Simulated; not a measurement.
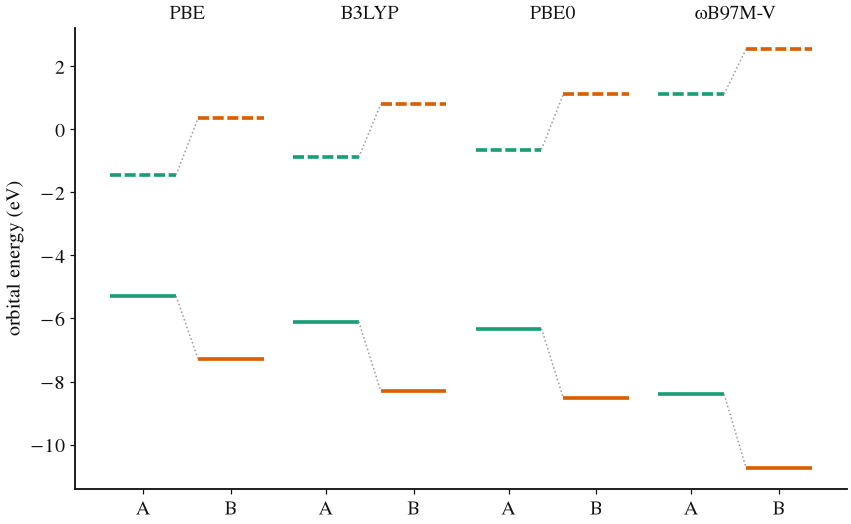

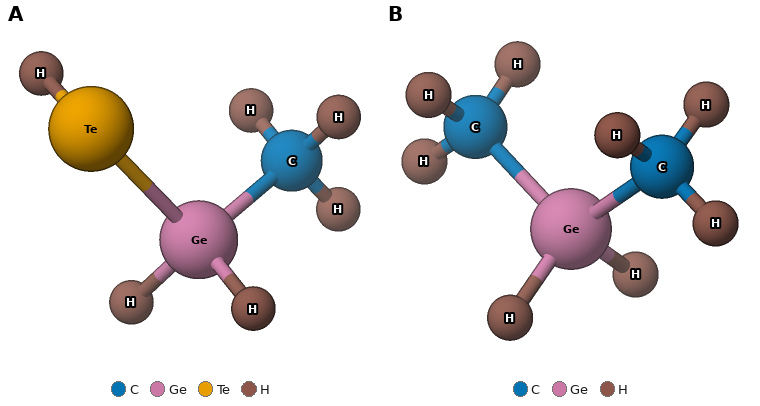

One change: A, CH₆GeTe (SMILES [CH3][GeH2][TeH]), becomes B, C₂H₈Ge (SMILES [CH3][GeH2][CH3]). TeH on Ge is replaced by CH₃. HOMO (solid) and LUMO (dashed) computed in def2-TZVPP at PBE0-D4/def2-TZVP geometries, both minima by their frequencies, gas phase. Empty levels above zero depend strongly on the basis.

> What does the change do to HOMO and LUMO?

PBE: the HOMO falls by 1.99 eV, the LUMO rises by 1.79 eV, and the separation goes from 3.85 to 7.63 eV. B3LYP: the HOMO falls by 2.19 eV, the LUMO rises by 1.68 eV, and the separation goes from 5.22 to 9.09 eV. PBE0: the HOMO falls by 2.20 eV, the LUMO rises by 1.76 eV, and the separation goes from 5.68 to 9.64 eV. ωB97M-V: the HOMO falls by 2.34 eV, the LUMO rises by 1.43 eV, and the separation goes from 9.52 to 13.29 eV.

> Do the functionals agree on the effect?

They agree on the direction for both levels; the HOMO shift lies between −2.34 and −1.99 eV and the LUMO shift between 1.43 and 1.79 eV, while the separations themselves differ by up to 5.7 eV between functionals.

Note: core potentials past krypton; spin-orbit coupling is left out, and with Te it can shift these values.
